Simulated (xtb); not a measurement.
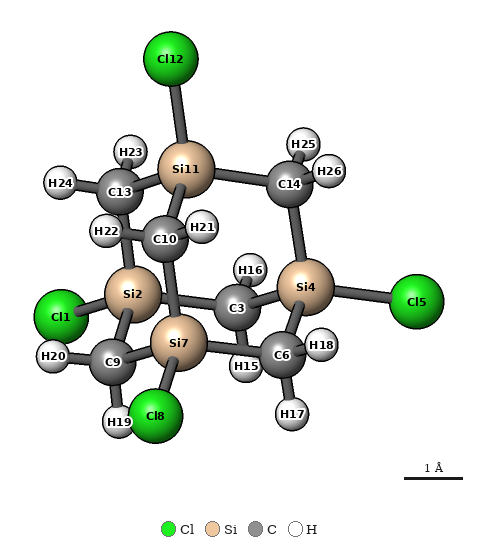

**Figure 1.** The starting structure (ball-and-stick view, seen at a tilt; atoms are numbered from 1 in the order of the input). Bond lengths as drawn: Cl–Si 2.04 Å, C–H 1.09 Å and C–Si 1.90 Å.

# Run report: C6H12Cl4Si4, geometry relaxation (part 1 of 3)

The run: geometry relaxation of C6H12Cl4Si4, SMILES Cl[Si@]12C[Si@]3(Cl)C[Si@](Cl)(C1)C[Si@](Cl)(C2)C3. Method and program: GFN2-xTB (xtb 6.7.1).

The geometry comes from this level: GFN2-xTB.

The program's output:
```
* xtb version 6.7.1
   ID    Z sym.   atoms
    1   17 cl     1, 5, 8, 12
    2   14 si     2, 4, 7, 11
    3    6 c      3, 6, 9, 10, 13, 14
    4    1 h      15-26

           -------------------------------------------------
          |                Calculation Setup                |
           -------------------------------------------------

          program call               : xtb mol.coord -u 0 --ohess --parallel 1
          coordinate file            : mol.coord
          omp threads                :                     1

           -------------------------------------------------
          |                 G F N 2 - x T B                 |
           -------------------------------------------------

      * Hamiltonian:
        H0-scaling (s, p, d)           1.850000    2.230000    2.230000
        zeta-weighting                 0.500000
      * Dispersion:
        s8                             2.700000
        a1                             0.520000
        a2                             5.000000
        s9                             5.000000
      * Repulsion:
        kExp                           1.500000    1.000000
        rExp                           1.000000
      * Coulomb:
        alpha                          2.000000
        third order                    shell-resolved
        anisotropic                    true
        a3                             3.000000
        a5                             4.000000
        cn-shift                       1.200000
        cn-exp                         4.000000
        max-rad                        5.000000

          ...................................................
          :                      SETUP                      :
          :.................................................:
          :  # basis functions                 116          :
          :  # atomic orbitals                 108          :
          :  # shells                           48          :
          :  # electrons                        80          :
          :  max. iterations                   250          :
          :  Hamiltonian                  GFN2-xTB          :
          :  restarted?                      false          :
          :  GBSA solvation                  false          :
          :  PC potential                    false          :
          :  electronic temp.          300.0000000     K    :
          :  accuracy                    1.0000000          :
          :  -> integral cutoff          0.2500000E+02      :
          :  -> integral neglect         0.1000000E-07      :
          :  -> SCF convergence          0.1000000E-05 Eh   :
          :  -> wf. convergence          0.1000000E-03 e    :
          :  Broyden damping             0.4000000          :
          :  net charge                          0          :
          :  unpaired electrons                  0          :
          ...................................................

 iter      E             dE          RMSdq      gap      omega  full diag
   1    -44.1610986 -0.441611E+02  0.532E+00    6.87       0.0  T
   2    -44.4990965 -0.337998E+00  0.252E+00    5.31       1.0  T
   3    -44.5921040 -0.930075E-01  0.162E+00    6.06       1.0  T
   4    -44.6088453 -0.167412E-01  0.726E-01    5.70       1.0  T
   5    -44.6162735 -0.742824E-02  0.375E-01    5.77       1.0  T
   6    -44.6177431 -0.146961E-02  0.119E-01    5.85       1.0  T
   7    -44.6179397 -0.196628E-03  0.620E-02    5.83       1.0  T
   8    -44.6179403 -0.613730E-06  0.651E-02    5.83       1.0  T
   9    -44.6179723 -0.319375E-04  0.248E-02    5.82       1.0  T
  10    -44.6179752 -0.296350E-05  0.103E-02    5.83       1.9  T
  11    -44.6179758 -0.529518E-06  0.737E-03    5.82       2.7  T
  12    -44.6179763 -0.560325E-06  0.131E-03    5.82      15.0  T
  13    -44.6179763  0.134786E-07  0.119E-03    5.82      16.5  T
  14    -44.6179763 -0.181849E-07  0.195E-04    5.82     100.7  T
  15    -44.6179763 -0.305334E-09  0.567E-05    5.82     346.0  T

   *** convergence criteria satisfied after 15 iterations ***

         #    Occupation            Energy/Eh            Energy/eV
      -------------------------------------------------------------
         1        2.0000           -1.0556906             -28.7268
       ...           ...                  ...                  ...
        34        2.0000           -0.4268885             -11.6162
        35        2.0000           -0.4146895             -11.2843
        36        2.0000           -0.4146848             -11.2841
        37        2.0000           -0.4146802             -11.2840
        38        2.0000           -0.4081323             -11.1058
        39        2.0000           -0.4081271             -11.1057
        40        2.0000           -0.4081138             -11.1053 (HOMO)
        41                         -0.1940873              -5.2814 (LUMO)
        42                         -0.1940762              -5.2811
        43                         -0.1736053              -4.7240
        44                         -0.1735964              -4.7238
        45                         -0.1735875              -4.7236
       ...                                ...                  ...
       108                          0.8599961              23.4017
      -------------------------------------------------------------
                  HL-Gap            0.2140265 Eh            5.8240 eV
             Fermi-level           -0.3011006 Eh           -8.1934 eV

 SCC (total)                   0 d,  0 h,  0 min,  0.047 sec
 SCC setup                      ...        0 min,  0.000 sec (  0.266%)
 Dispersion                     ...        0 min,  0.000 sec (  0.403%)
 classical contributions        ...        0 min,  0.000 sec (  0.081%)
 integral evaluation            ...        0 min,  0.011 sec ( 24.117%)
 iterations                     ...        0 min,  0.023 sec ( 48.469%)
 molecular gradient             ...        0 min,  0.012 sec ( 26.220%)
 printout                       ...        0 min,  0.000 sec (  0.408%)

         :::::::::::::::::::::::::::::::::::::::::::::::::::::
         ::                     SUMMARY                     ::
         :::::::::::::::::::::::::::::::::::::::::::::::::::::
         :: total energy             -44.248650533080 Eh    ::
         :: gradient norm              0.000176313672 Eh/a0 ::
         :: HOMO-LUMO gap              5.823957671942 eV    ::
         ::.................................................::
         :: SCC energy               -44.617315806578 Eh    ::
         :: -> isotropic ES            0.088129304478 Eh    ::
         :: -> anisotropic ES          0.001308511622 Eh    ::
         :: -> anisotropic XC          0.009748897596 Eh    ::
         :: -> dispersion             -0.038105818894 Eh    ::
         :: repulsion energy           0.368665273497 Eh    ::
         :: add. restraining           0.000000000000 Eh    ::
         :: total charge               0.000000000000 e     ::
         :::::::::::::::::::::::::::::::::::::::::::::::::::::

      -----------------------------------------------------------
     |                   =====================                   |
     |                        A N C O P T                        |
     |                   =====================                   |
     |               Approximate Normal Coordinate               |
     |                Rational Function Optimizer                |
      -----------------------------------------------------------
      -----------------------------------------------------------
     |                   =====================                   |
     |                        A N C O P T                        |
     |                   =====================                   |
     |               Approximate Normal Coordinate               |
     |                Rational Function Optimizer                |
      -----------------------------------------------------------

          ...................................................
          :                      SETUP                      :
          :.................................................:
          :   optimization level            normal          :
          :   max. optcycles                   200          :
          :   ANC micro-cycles                  20          :
          :   degrees of freedom                72          :
          :.................................................:
          :   RF solver                   davidson          :
          :   write xtbopt.log                true          :
          :   linear?                        false          :
          :   energy convergence         0.5000000E-05 Eh   :
          :   grad. convergence          0.1000000E-02 Eh/α :
          :   maxmium RF displ.          1.0000000          :
          :   Hlow (freq-cutoff)         0.1000000E-01      :
          :   Hmax (freq-cutoff)         5.0000000          :
          :   S6 in model hess.         20.0000000          :
          ...................................................

generating ANC from exact Hessian ...
Using Lindh-Hessian (1995)
 Shifting diagonal of input Hessian by    7.2375551780960480E-003
 Lowest  eigenvalues of input Hessian
    0.000000    0.000000    0.000000    0.000000    0.000000    0.000000
    0.010000    0.010000    0.010000    0.011378    0.011378    0.011636
    0.011636    0.011636    0.013607    0.013608    0.013609    0.014777
 Highest eigenvalues
    1.023853    1.023938    1.023950    1.034494    1.034551    1.034594

........................................................................
.............................. CYCLE    1 ..............................
........................................................................

 iter      E             dE          RMSdq      gap      omega  full diag
   1    -44.6179763 -0.446180E+02  0.381E-05    5.82       0.0  T
   2    -44.6179763 -0.913047E-11  0.146E-05    5.82    1344.7  T
   3    -44.6179763 -0.688516E-11  0.101E-05    5.82    1951.3  T
     SCC iter.                  ...        0 min,  0.005 sec
     gradient                   ...        0 min,  0.016 sec
 * total energy  :   -44.2486505 Eh     change       -0.5040590E-10 Eh
   gradient norm :     0.0001763 Eh/α   predicted     0.0000000E+00 (-100.00%)
   displ. norm   :     0.0045363 α      lambda       -0.5162000E-07
   maximum displ.:     0.0025503 α      in ANC's #1, #33, #22, ...

   *** GEOMETRY OPTIMIZATION CONVERGED AFTER 1 ITERATIONS ***

------------------------------------------------------------------------
 total energy gain   :        -0.0000000 Eh       -0.0000 kcal/mol
 total RMSD          :         0.0000000 a0        0.0000 Å
 total power (kW/mol):        -0.0000001 (step)   -0.0000 (real)
------------------------------------------------------------------------

 ANCopt (total)                0 d,  0 h,  0 min,  0.036 sec
 optimizer setup                ...        0 min,  0.000 sec (  0.178%)
 model hessian                  ...        0 min,  0.006 sec ( 17.512%)
 ANC generation                 ...        0 min,  0.001 sec (  1.539%)
 coordinate transformation      ...        0 min,  0.000 sec (  0.101%)
 single point calculation       ...        0 min,  0.028 sec ( 79.764%)
 optimization log               ...        0 min,  0.000 sec (  0.294%)
 hessian update                 ...        0 min,  0.000 sec (  0.002%)
 rational function              ...        0 min,  0.000 sec (  0.374%)

================
 final structure:
================
$coord
       -7.48019740541200        0.19719292110500        0.01763114474300      cl
       -3.63284729650300        0.09526109394200        0.00805023329100      si
       -2.30102501565100        3.25034783161800       -1.08462720649000      c
        1.29355532682900        3.20977541172200       -1.10889128993000      si
        2.66300205482300        6.60920373731100       -2.28454660384400      cl
        2.39416961633300        0.58957565362200       -3.31032773881300      c
        1.13810645581700       -2.60995744250400       -2.25773139013500      si
        2.34237222325700       -5.37487242722800       -4.64923649263300      cl
       -2.45396055091700       -2.47351921630600       -2.21332282620700      c
        2.30195098145200       -3.25042342066300        1.08268078858200      c
        1.20056190423600       -0.69507906316000        3.35885590569400      si
        2.47283891490200       -1.43105179965700        6.91586849281500      cl
       -2.39233658199200       -0.59112522904400        3.31170723888400      c
        2.45174957135100        2.47482312733200        2.21388974404400      c
       -3.00827391505300        3.69432008733700       -2.96452675526800      h
       -2.97512811882700        4.75765008040300        0.14201291826600      h
        1.77755198186800        0.98577563291100       -5.23233038564800      h
        4.44981369470100        0.54705681581800       -3.37446504348300      h
       -3.16491331352300       -2.13505037012500       -4.11368810891400      h
       -3.21608709697800       -4.29680257039000       -1.64219089956100      h
        4.35589430630700       -3.36316448125800        1.09861117981200      h
        1.63087144007500       -5.08850333030200        1.71708074588000      h
       -3.06876404830200        0.84019113227000        4.62508579276000      h
       -3.15234663479400       -2.37950534160600        3.98645284894300      h
        1.86504630143800        3.96509894373500        3.50464827620800      h
        4.50841410182600        2.47282001764000        2.25332832826500      h
$end

 Bond Distances (Angstroems)
 ---------------------------
Cl1-Si2=2.0367       Si2-Cl1=2.0367       Si2-C3=1.9023        Si2-C9=1.9023        Si2-C13=1.9024       C3-Si2=1.9023
C3-Si4=1.9023        C3-H15=1.0885        C3-H16=1.0885        Si4-C3=1.9023        Si4-Cl5=2.0367       Si4-C6=1.9023
Si4-C14=1.9023       Cl5-Si4=2.0367       C6-Si4=1.9023        C6-Si7=1.9023        C6-H17=1.0885        C6-H18=1.0886
Si7-C6=1.9023        Si7-Cl8=2.0368       Si7-C9=1.9024        Si7-C10=1.9023       Cl8-Si7=2.0368       C9-Si2=1.9023
C9-Si7=1.9024        C9-H19=1.0885        C9-H20=1.0885        C10-Si7=1.9023       C10-Si11=1.9024      C10-H21=1.0886
C10-H22=1.0885       Si11-C10=1.9024      Si11-Cl12=2.0367     Si11-C13=1.9022      Si11-C14=1.9024      Cl12-Si11=2.0367
C13-Si2=1.9024       C13-Si11=1.9022      C13-H23=1.0885       C13-H24=1.0885       C14-Si4=1.9023       C14-Si11=1.9024
C14-H25=1.0885       C14-H26=1.0885       H15-C3=1.0885        H16-C3=1.0885        H17-C6=1.0885        H18-C6=1.0886
H19-C9=1.0885        H20-C9=1.0885        H21-C10=1.0886       H22-C10=1.0885       H23-C13=1.0885       H24-C13=1.0885
H25-C14=1.0885       H26-C14=1.0885
 C  H  Rav=1.0885 sigma=0.0000  Rmin=1.0885  Rmax=1.0886    12
 Si C  Rav=1.9023 sigma=0.0001  Rmin=1.9022  Rmax=1.9024    12
 Cl Si Rav=2.0367 sigma=0.0000  Rmin=2.0367  Rmax=2.0368     4

 selected bond angles (degree)
```

Run time: the xtb run behind this (26 atoms in its input) needed 5.2 s on one thread of Intel Xeon 6975P-C (Granite Rapids). The command was `xtb mol.coord -u 0 --ohess --parallel 1 > run.log 2> xtb.err`. The host was shared with other jobs, which can slow a run.
